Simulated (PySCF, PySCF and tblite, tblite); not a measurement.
# C6H7NO: a path driven as rotation about a bond, and NMR exchange

How fast is rotation about a bond in C6H7NO (`C#C/C=C/C(=O)NC`), and when do the exchanging lines merge?

Programs: PySCF 2.14.0 with density-fitted response routines of our own, and tblite 0.8.0. All values are computed, except where a source is named. Atoms count from 0 throughout.

## (1) The starting structure

15 atoms, charge 0, multiplicity 1; geometry from: force field or distance geometry start.

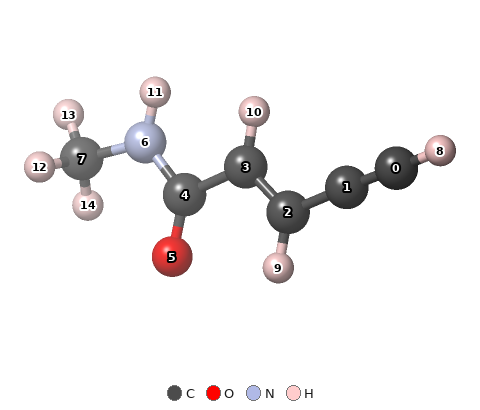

The starting geometry (carbon dark grey, oxygen red, nitrogen light blue, hydrogen pink), atoms numbered.

## (2) GFN2-xTB relaxation, start minimum

Job settings and geometry (Å):

```
{"job": {"xc": "GFN2-xTB", "basis": "xTB", "kind": "relax"}, "charge": 0, "multiplicity": 1}
C      3.649800     1.365800    -1.633500
C      2.821600     0.718400    -1.052200
C      1.876300    -0.069000    -0.339000
C      0.575200     0.296800    -0.317200
C     -0.395600    -0.553800     0.438100
O     -0.078400    -1.585100     1.001200
N     -1.668900    -0.039400     0.403300
C     -2.728100    -0.671900     1.146800
H      4.372800     1.943100    -2.154100
H      2.210800    -0.962500     0.170800
H      0.215700     1.175000    -0.815600
H     -1.846400     0.865600     0.008200
H     -2.667100    -0.373000     2.200700
H     -3.684800    -0.346000     0.725100
H     -2.657300    -1.756000     1.072700
```

Launch:

```console
OMP_NUM_THREADS=1 python ens_run.py task.json out
```

This one command runs the whole study; its stages follow in the order run.

The log of the run:

```text
step      E/eV     max force
  0    -634.24549    1.292
  1    -634.27134    1.637
  2    -634.28267    1.404
  3    -634.29674    0.457
  4    -634.30096    0.165
  5    -634.30290    0.139
  6    -634.30397    0.115
  7    -634.30473    0.071
  8    -634.30544    0.047
  9    -634.30567    0.040
 10    -634.30592    0.041
 11    -634.30630    0.051
 12    -634.30672    0.061
 13    -634.30713    0.059
 14    -634.30759    0.067
 15    -634.30823    0.078
 16    -634.30906    0.098
 17    -634.30996    0.080
 18    -634.31084    0.073
 19    -634.31177    0.093
 20    -634.31283    0.100
 21    -634.31400    0.106
 22    -634.31508    0.088
 23    -634.31605    0.093
 24    -634.31717    0.106
 25    -634.31871    0.123
 26    -634.32048    0.125
 27    -634.32208    0.104
 28    -634.32328    0.108
 29    -634.32368    0.138
 30    -634.32512    0.096
 31    -634.32596    0.067
 32    -634.32668    0.040
 33    -634.32705    0.044
 34    -634.32742    0.046
 35    -634.32783    0.043
 36    -634.32835    0.050
 37    -634.32884    0.061
 38    -634.32930    0.066
 39    -634.32970    0.072
 40    -634.33018    0.055
 41    -634.33063    0.047
 42    -634.33096    0.043
 43    -634.33121    0.037
 44    -634.33149    0.038
 45    -634.33190    0.040
 46    -634.33237    0.063
 47    -634.33278    0.076
 48    -634.33308    0.066
 49    -634.33333    0.040
 50    -634.33359    0.041
 51    -634.33394    0.054
 52    -634.33416    0.046
 53    -634.33442    0.042
 54    -634.33464    0.033
 55    -634.33486    0.045
 56    -634.33510    0.053
 57    -634.33539    0.054
 58    -634.33574    0.056
 59    -634.33613    0.059
 60    -634.33649    0.049
 61    -634.33677    0.059
 62    -634.33702    0.048
 63    -634.33725    0.033
 64    -634.33743    0.044
 65    -634.33764    0.044
 66    -634.33782    0.059
 67    -634.33791    0.152
 68    -634.33812    0.028
 69    -634.33825    0.055
 70    -634.33838    0.062
 71    -634.33845    0.025
 72    -634.33851    0.026
 73    -634.33858    0.050
 74    -634.33863    0.045
 75    -634.33867    0.018
 76    -634.33869    0.013
 77    -634.33871    0.025
 78    -634.33874    0.025
 79    -634.33877    0.013
 80    -634.33879    0.010
 81    -634.33881    0.012
 82    -634.33882    0.011
 83    -634.33883    0.008
 84    -634.33884    0.007
 85    -634.33885    0.009
 86    -634.33886    0.008
 87    -634.33886    0.008
 88    -634.33887    0.007
 89    -634.33888    0.010
 90    -634.33889    0.007
 91    -634.33889    0.007
 92    -634.33890    0.008
 93    -634.33891    0.009
 94    -634.33892    0.010
 95    -634.33893    0.006
 96    -634.33893    0.008
 97    -634.33894    0.008
 98    -634.33894    0.008
 99    -634.33895    0.007
100    -634.33896    0.009
101    -634.33896    0.011
102    -634.33898    0.013
103    -634.33899    0.017
104    -634.33901    0.013
105    -634.33902    0.010
106    -634.33903    0.011
107    -634.33905    0.017
108    -634.33906    0.014
109    -634.33908    0.008
110    -634.33909    0.008
111    -634.33909    0.007
112    -634.33910    0.005
113    -634.33910    0.002
```

Hardware: 1 thread of Arm Neoverse V2, shared host.

Gain 0.094 eV; displacement 0.28 Å root mean square.

## (3) Relaxed scan, rotation

Job settings and geometry (Å):

```
{"job": {"xc": "GFN2-xTB", "basis": "xTB", "coordinate": [["t", [2, 3, 4, 5], 0.25], ["t", [2, 3, 4, 6], 0.25], ["t", [10, 3, 4, 5], 0.25], ["t", [10, 3, 4, 6], 0.25]], "kind": "drive"}, "charge": 0, "multiplicity": 1}
C      3.685750     1.334714    -1.632379
C      2.828850     0.689513    -1.089487
C      1.833229    -0.068560    -0.454307
C      0.574929     0.345211    -0.270550
C     -0.402535    -0.528034     0.412277
O     -0.132159    -1.638837     0.830286
N     -1.638872     0.020174     0.534870
C     -2.731701    -0.671854     1.168611
H      4.436717     1.893866    -2.105718
H      2.117830    -1.050425    -0.094532
H      0.245122     1.316406    -0.612624
H     -1.815898     0.942515     0.171406
H     -3.098098    -0.112488     2.031986
H     -3.554412    -0.825977     0.467062
H     -2.353167    -1.638233     1.498324
```

The log of the run:

```text
point  coordinate     E/eV
  0    104.500     -634.32491
  1    119.400     -634.29434
  2    134.300     -634.24635
  3    149.400     -634.20372
  4    164.500     -634.16932
  5    179.700     -634.15460
  6    195.000     -634.17716
  7    210.000     -634.20674
  8    224.900     -634.23378
  9    239.800     -634.25244
 10    254.600     -634.24430
 11    269.700     -634.23633
```

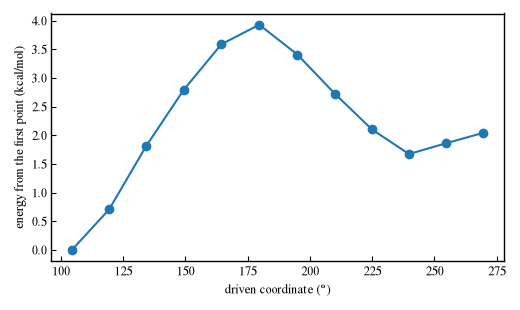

Energy along the scan.

## (4) Nudged elastic band, leg 1

Changed since step 3:

```diff
@@ -1,2 +1,2 @@
-{"job": {"xc": "GFN2-xTB", "basis": "xTB", "coordinate": [["t", [2, 3, 4, 5], 0.25], ["t", [2, 3, 4, 6], 0.25], ["t", [10, 3, 4, 5], 0.25], ["t", [10, 3, 4, 6], 0.25]], "kind": "drive"}, "charge": 0, "multiplicity": 1}
+{"job": {"xc": "GFN2-xTB", "basis": "xTB", "kind": "neb"}, "charge": 0, "multiplicity": 1}
 C      3.685750     1.334714    -1.632379
```

The log of the run:

```text
image   E - E0 / eV
  0       0.0000
  1       0.0419
  2       0.1268
  3       0.1767
  4       0.1642
  5       0.1091
  6       0.0856
```

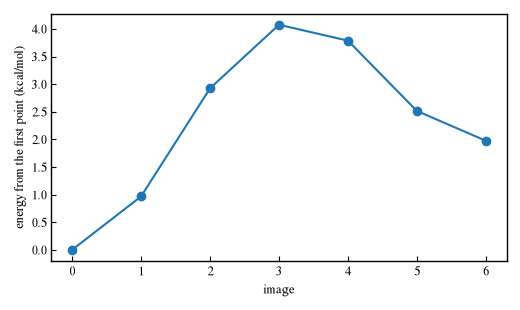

Energy along the band.

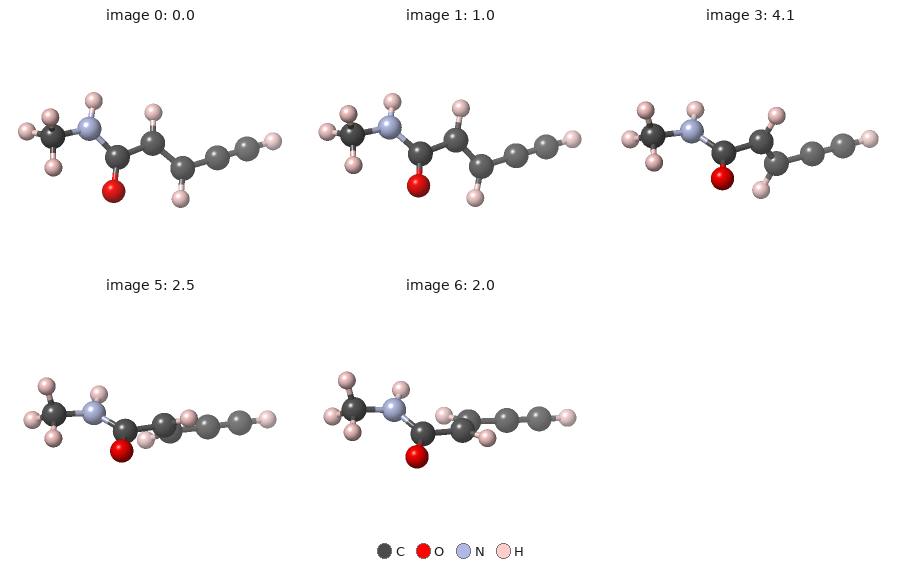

Images along the band, with energies in kcal/mol.

## (5) Saddle search, leg 1

Job settings and geometry (Å):

```
{"job": {"xc": "GFN2-xTB", "basis": "xTB", "kind": "saddle"}, "charge": 0, "multiplicity": 1}
C      3.530831     1.295915    -1.841967
C      2.638051     0.672894    -1.334314
C      1.597546    -0.071018    -0.741569
C      0.783617     0.429422     0.185399
C     -0.289401    -0.374606     0.846324
O     -0.072162    -1.175463     1.729819
N     -1.525343    -0.112432     0.359647
C     -2.713747    -0.735944     0.888482
H      4.308427     1.841451    -2.287397
H      1.481601    -1.090392    -1.089250
H      0.910837     1.439072     0.553034
H     -1.632313     0.584081    -0.360833
H     -3.307119    -0.023797     1.467215
H     -3.320872    -1.139076     0.077678
H     -2.389954    -1.540106     1.547733
```

The log of the run:

```text
step      E/eV     max force
  0    -634.16240   0.0485
  1    -634.16289   0.1147
  2    -634.16305   0.0428
  3    -634.16336   0.0372
  4    -634.16172   0.1423
  5    -634.16306   0.0275
  6    -634.16282   0.0217
  7    -634.16224   0.0805
  8    -634.16272   0.0136
  9    -634.16257   0.0244
 10    -634.16261   0.0036
lowest wavenumbers (cm-1): -98.8 80.6 93.1 131.3 162.0 243.0
```

Hardware: 1 thread of Arm Neoverse V2, shared host.

Point group C1; 1 imaginary mode, 99i cm⁻¹, carried by C2, H9, H10, O5. Steps downhill from it reached both ends.

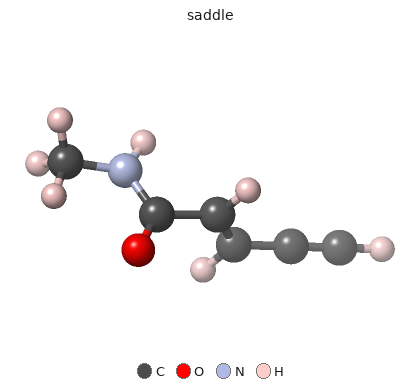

The saddle point.

## (6) Shieldings, start: CAM-B3LYP/pcSseg-1

Job settings and geometry (Å):

```
{"job": {"kind": "nmr", "xc": "CAM-B3LYP", "basis": "pcSseg-1", "pop": false}, "charge": 0, "multiplicity": 1}
C      3.685750     1.334714    -1.632379
C      2.828850     0.689513    -1.089487
C      1.833229    -0.068560    -0.454307
C      0.574929     0.345211    -0.270550
C     -0.402535    -0.528034     0.412277
O     -0.132159    -1.638837     0.830286
N     -1.638872     0.020174     0.534870
C     -2.731701    -0.671854     1.168611
H      4.436717     1.893866    -2.105718
H      2.117830    -1.050425    -0.094532
H      0.245122     1.316406    -0.612624
H     -1.815898     0.942515     0.171406
H     -3.098098    -0.112488     2.031986
H     -3.554412    -0.825977     0.467062
H     -2.353167    -1.638233     1.498324
```

The log of the run:

```text
coarse grid: 13008 points
cycle   1  E = -362.2955540686  dE =  1.539e+00  |g| = 9.040e-01  |ddm| = 3.765e+00
cycle   2  E = -361.9916387025  dE =  3.039e-01  |g| = 1.589e+00  |ddm| = 2.501e+00
cycle   3  E = -362.4602401418  dE = -4.686e-01  |g| = 1.236e-01  |ddm| = 1.716e+00
cycle   4  E = -362.4629502697  dE = -2.710e-03  |g| = 6.518e-02  |ddm| = 1.265e-01
cycle   5  E = -362.4637679120  dE = -8.176e-04  |g| = 1.442e-02  |ddm| = 5.186e-02
cycle   6  E = -362.4638184680  dE = -5.056e-05  |g| = 4.133e-03  |ddm| = 1.628e-02
cycle   7  E = -362.4638229259  dE = -4.458e-06  |g| = 2.074e-03  |ddm| = 5.962e-03
final grid: 127056 points
cycle   8  E = -362.5400373021  dE = -2.690e-05  |g| = 5.505e-03  |ddm| = 2.670e-02
cycle   9  E = -362.5400302128  dE =  7.089e-06  |g| = 8.090e-03  |ddm| = 9.431e-03
cycle  10  E = -362.5400442585  dE = -1.405e-05  |g| = 9.581e-04  |ddm| = 6.004e-03
cycle  11  E = -362.5400444462  dE = -1.877e-07  |g| = 1.456e-04  |ddm| = 7.444e-04
cycle  12  E = -362.5400444514  dE = -5.193e-09  |g| = 8.409e-05  |ddm| = 2.307e-04
cycle  13  E = -362.5400444529  dE = -1.568e-09  |g| = 1.665e-05  |ddm| = 7.813e-05
cycle  14  E = -362.5400444530  dE = -9.470e-11  |g| = 8.784e-06  |ddm| = 3.229e-05
converged SCF energy = -362.5400444530

GIAO shielding tensors (ppm)
atom      isotropic    diamagn.    paramagn.     s11        s22        s33       span
  0 C       87.811     257.601    -169.790     34.532     36.267    192.636    158.104
  1 C       99.541     251.712    -152.171     -5.369     -2.539    306.531    311.900
  2 C       50.570     256.370    -205.800    -70.528     54.238    168.001    238.528
  3 C       39.383     257.559    -218.176    -82.820     71.157    129.813    212.632
  4 C       14.694     246.834    -232.140    -77.577     27.509     94.151    171.728
  5 O      -33.738     403.111    -436.850   -330.599   -164.735    394.120    724.719
  6 N      144.446     328.884    -184.438     56.650    158.015    218.673    162.023
  7 C      158.776     240.476     -81.700    130.888    159.792    185.648     54.760
  8 H       28.713      33.141      -4.428     25.001     25.409     35.729     10.728
  9 H       24.725      29.593      -4.868     21.559     23.825     28.791      7.233
 10 H       25.721      34.279      -8.558     21.811     24.068     31.284      9.473
 11 H       27.412      36.303      -8.890     20.557     30.102     31.577     11.020
 12 H       29.210      26.703       2.507     23.843     27.456     36.329     12.486
 13 H       29.207      26.828       2.379     23.829     27.446     36.345     12.517
 14 H       27.161      27.822      -0.661     22.608     27.868     31.007      8.399
```

It took 26 s on 1 thread of Arm Neoverse V2, shared host; peak memory 0.82 GiB.

In short: HOMO -8.55 eV, LUMO -0.67 eV; dipole 3.68 D.

## (7) Shieldings, saddle of leg 1: CAM-B3LYP/pcSseg-1

Job settings and geometry (Å):

```
{"job": {"kind": "nmr", "xc": "CAM-B3LYP", "basis": "pcSseg-1", "pop": false}, "charge": 0, "multiplicity": 1}
C      3.496826     1.290507    -1.869055
C      2.598809     0.681425    -1.354062
C      1.541046    -0.040875    -0.764974
C      0.823917     0.416577     0.259153
C     -0.272383    -0.375208     0.898705
O     -0.084836    -1.173666     1.790893
N     -1.494834    -0.099988     0.384751
C     -2.699416    -0.737903     0.857356
H      4.285104     1.820700    -2.314080
H      1.334166    -1.011407    -1.199756
H      1.041847     1.375394     0.710382
H     -1.577248     0.575747    -0.358404
H     -3.395824    -0.001135     1.262744
H     -3.188476    -1.288620     0.051468
H     -2.408697    -1.431550     1.644879
```

The log of the run:

```text
coarse grid: 13008 points
cycle   1  E = -362.2868420464  dE =  1.527e+00  |g| = 9.019e-01  |ddm| = 3.695e+00
cycle   2  E = -361.9770442202  dE =  3.098e-01  |g| = 1.599e+00  |ddm| = 2.160e+00
cycle   3  E = -362.4500173046  dE = -4.730e-01  |g| = 1.274e-01  |ddm| = 1.446e+00
cycle   4  E = -362.4529206024  dE = -2.903e-03  |g| = 6.535e-02  |ddm| = 1.292e-01
cycle   5  E = -362.4537372282  dE = -8.166e-04  |g| = 1.498e-02  |ddm| = 4.802e-02
cycle   6  E = -362.4537885974  dE = -5.137e-05  |g| = 4.332e-03  |ddm| = 1.543e-02
cycle   7  E = -362.4537931442  dE = -4.547e-06  |g| = 2.375e-03  |ddm| = 5.772e-03
final grid: 127056 points
cycle   8  E = -362.5306621240  dE = -2.571e-05  |g| = 5.787e-03  |ddm| = 2.425e-02
cycle   9  E = -362.5306546125  dE =  7.511e-06  |g| = 8.538e-03  |ddm| = 9.726e-03
cycle  10  E = -362.5306693041  dE = -1.469e-05  |g| = 9.337e-04  |ddm| = 5.907e-03
cycle  11  E = -362.5306694817  dE = -1.777e-07  |g| = 1.615e-04  |ddm| = 6.971e-04
cycle  12  E = -362.5306694884  dE = -6.636e-09  |g| = 8.652e-05  |ddm| = 2.447e-04
cycle  13  E = -362.5306694902  dE = -1.867e-09  |g| = 2.040e-05  |ddm| = 8.283e-05
cycle  14  E = -362.5306694904  dE = -1.266e-10  |g| = 1.276e-05  |ddm| = 3.917e-05
converged SCF energy = -362.5306694904

GIAO shielding tensors (ppm)
atom      isotropic    diamagn.    paramagn.     s11        s22        s33       span
  0 C       93.751     257.453    -163.702     34.671     40.552    206.030    171.358
  1 C       99.794     252.556    -152.762     -3.038     -2.919    305.341    308.379
  2 C       61.162     256.735    -195.573    -53.000     74.822    161.665    214.665
  3 C       30.674     258.408    -227.734    -97.631     46.849    142.804    240.434
  4 C       11.364     247.552    -236.188    -82.903     26.051     90.946    173.850
  5 O      -85.982     401.182    -487.164   -423.108   -195.363    360.525    783.633
  6 N      142.506     329.492    -186.985     47.795    160.109    219.615    171.820
  7 C      159.328     240.601     -81.274    129.816    162.029    186.137     56.321
  8 H       29.068      33.119      -4.051     25.249     25.259     36.696     11.447
  9 H       25.965      29.953      -3.988     23.453     24.634     29.809      6.356
 10 H       24.860      31.751      -6.891     21.420     25.011     28.148      6.728
 11 H       27.400      36.413      -9.013     20.747     30.242     31.211     10.464
 12 H       29.326      26.666       2.660     23.782     27.662     36.533     12.750
 13 H       29.300      27.468       1.833     23.859     27.777     36.265     12.406
 14 H       27.341      27.957      -0.617     23.314     27.547     31.161      7.848
```

Wall time 25 s (1 thread of Arm Neoverse V2, shared host); peak memory 0.84 GiB.

In short: HOMO -8.46 eV, LUMO -0.05 eV; dipole 3.81 D.

## (8) Shieldings, end: CAM-B3LYP/pcSseg-1

Job settings and geometry (Å):

```
{"job": {"kind": "nmr", "xc": "CAM-B3LYP", "basis": "pcSseg-1", "pop": false}, "charge": 0, "multiplicity": 1}
C      3.443762     1.210693    -1.834508
C      2.437898     0.768346    -1.348176
C      1.249390     0.249959    -0.800405
C      0.946062     0.342346     0.497469
C     -0.261418    -0.233624     1.135093
O     -0.251843    -0.633984     2.283504
N     -1.365696    -0.285832     0.348495
C     -2.622242    -0.811447     0.818938
H      4.325367     1.597224    -2.251518
H      0.598703    -0.252089    -1.507486
H      1.644453     0.791287     1.189637
H     -1.344775     0.125565    -0.570054
H     -3.391410    -0.036090     0.830700
H     -2.955750    -1.637099     0.186921
H     -2.461438    -1.174418     1.833012
```

The log of the run:

```text
coarse grid: 13008 points
cycle   1  E = -362.2900480657  dE =  1.538e+00  |g| = 9.041e-01  |ddm| = 3.731e+00
cycle   2  E = -361.9696100247  dE =  3.204e-01  |g| = 1.610e+00  |ddm| = 2.480e+00
cycle   3  E = -362.4547553568  dE = -4.851e-01  |g| = 1.293e-01  |ddm| = 1.722e+00
cycle   4  E = -362.4577613945  dE = -3.006e-03  |g| = 6.868e-02  |ddm| = 1.384e-01
cycle   5  E = -362.4586682837  dE = -9.069e-04  |g| = 1.689e-02  |ddm| = 5.674e-02
cycle   6  E = -362.4587311237  dE = -6.284e-05  |g| = 6.050e-03  |ddm| = 1.797e-02
cycle   7  E = -362.4587396319  dE = -8.508e-06  |g| = 3.188e-03  |ddm| = 7.193e-03
cycle   8  E = -362.4587423035  dE = -2.672e-06  |g| = 7.299e-04  |ddm| = 3.538e-03
final grid: 127056 points
cycle   9  E = -362.5353007016  dE = -2.816e-05  |g| = 4.472e-03  |ddm| = 2.581e-02
cycle  10  E = -362.5352980909  dE =  2.611e-06  |g| = 5.993e-03  |ddm| = 8.244e-03
cycle  11  E = -362.5353050914  dE = -7.001e-06  |g| = 1.072e-03  |ddm| = 4.938e-03
cycle  12  E = -362.5353053094  dE = -2.181e-07  |g| = 1.316e-04  |ddm| = 8.627e-04
cycle  13  E = -362.5353053136  dE = -4.199e-09  |g| = 7.544e-05  |ddm| = 2.198e-04
cycle  14  E = -362.5353053149  dE = -1.294e-09  |g| = 1.970e-05  |ddm| = 7.662e-05
cycle  15  E = -362.5353053150  dE = -1.141e-10  |g| = 1.160e-05  |ddm| = 2.714e-05
converged SCF energy = -362.5353053150

GIAO shielding tensors (ppm)
atom      isotropic    diamagn.    paramagn.     s11        s22        s33       span
  0 C       90.131     257.526    -167.395     33.737     37.228    199.429    165.692
  1 C      100.195     251.225    -151.030     -3.180     -1.767    305.530    308.710
  2 C       61.372     260.238    -198.866    -53.136     75.870    161.381    214.517
  3 C       30.535     255.012    -224.476    -90.845     51.009    131.443    222.288
  4 C       13.608     246.337    -232.729    -78.983     25.779     94.027    173.010
  5 O      -82.845     400.729    -483.574   -419.393   -197.149    368.007    787.400
  6 N      151.503     329.598    -178.095     57.422    171.682    225.404    167.981
  7 C      159.103     240.370     -81.266    130.444    160.548    186.318     55.874
  8 H       28.853      33.120      -4.267     25.050     25.297     36.213     11.162
  9 H       25.863      32.154      -6.291     22.524     24.891     30.175      7.650
 10 H       25.123      31.095      -5.972     22.077     23.735     29.557      7.480
 11 H       26.951      37.016     -10.065     19.675     30.332     30.847     11.171
 12 H       29.229      26.889       2.339     23.826     27.416     36.444     12.618
 13 H       29.261      27.328       1.933     23.671     27.722     36.389     12.719
 14 H       27.246      27.809      -0.562     22.905     27.570     31.264      8.360
```

Run time: 25 s. Hardware: 1 thread of Arm Neoverse V2, shared host; peak memory 0.84 GiB.

This run: HOMO -8.64 eV, LUMO -0.65 eV; dipole 3.78 D.

[end of part 1 of 2]
